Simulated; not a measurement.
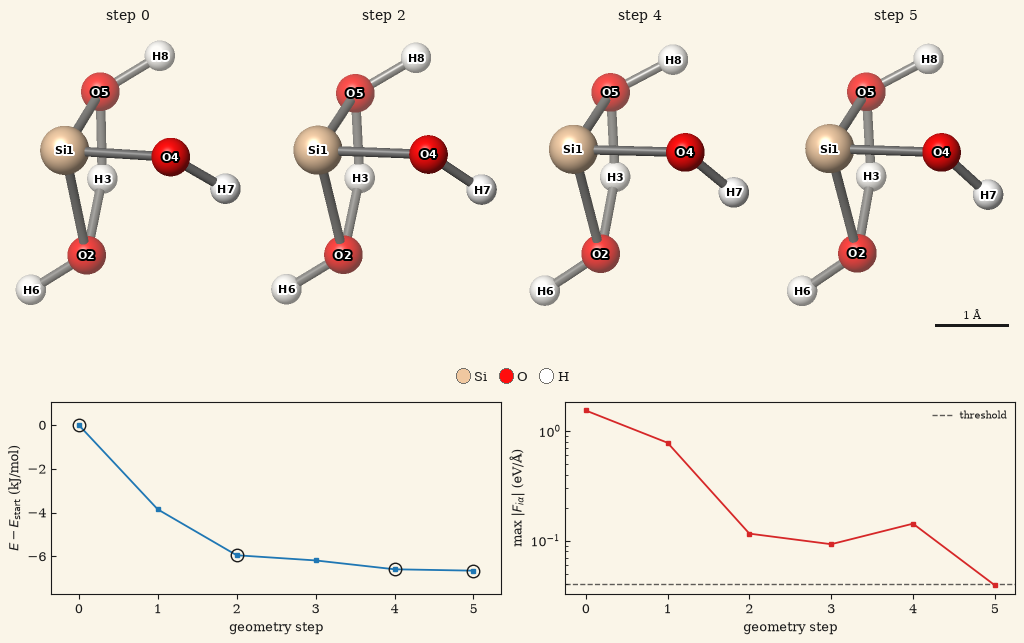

Frames of a constrained relaxation of SiH4O3, marked on the history of the run. Style: ball-and-stick. Shown from a free direction.

The reaction that was planned forms O2–H3 and breaks Si1–O2, Si1–H3 (atoms numbered from 1 in input order).

Method: RKS PBE0-D4/def2-SVP. Settings: held fixed: the distance between atoms 2 (O) and 3 (H), the distance between atoms 1 (Si) and 2 (O), the distance between atoms 1 (Si) and 3 (H), counting from 1; force threshold 0.04 eV/Å; at most 150 steps.

> Describe the path.

Over 5 geometry steps the energy falls by 6.65 kJ/mol. Largest force component left free by the constraints: 1.5 eV/Å at the start, 0.039 eV/Å at the end. The atom that moves furthest after the best rigid fit is H7 (0.12 Å). Largest moves by element: H 0.12 Å, O 0.08 Å, Si 0.05 Å. Near-neighbour distances that change, for instance: Si1–O4 1.622 → 1.679 Å, H3–O5 1.216 → 1.184 Å, O2–H6 0.954 → 0.965 Å, O4–H7 0.960 → 0.965 Å. Among the angles between lasting bonds that change: Si1–O4–H7 123.1° → 116.6°, Si1–O5–H8 120.5° → 114.7°, H3–O5–H8 118.1° → 114.3°. Cost: 9 s on 2 threads of Arm Neoverse V1, on a shared host. From step 0 to 2: H8 moves most (0.06 Å), energy −5.95 kJ/mol. From step 2 to 4: H7 moves most (0.08 Å), energy −0.64 kJ/mol. From step 4 to 5: H7 moves most (0.04 Å), energy −0.06 kJ/mol.
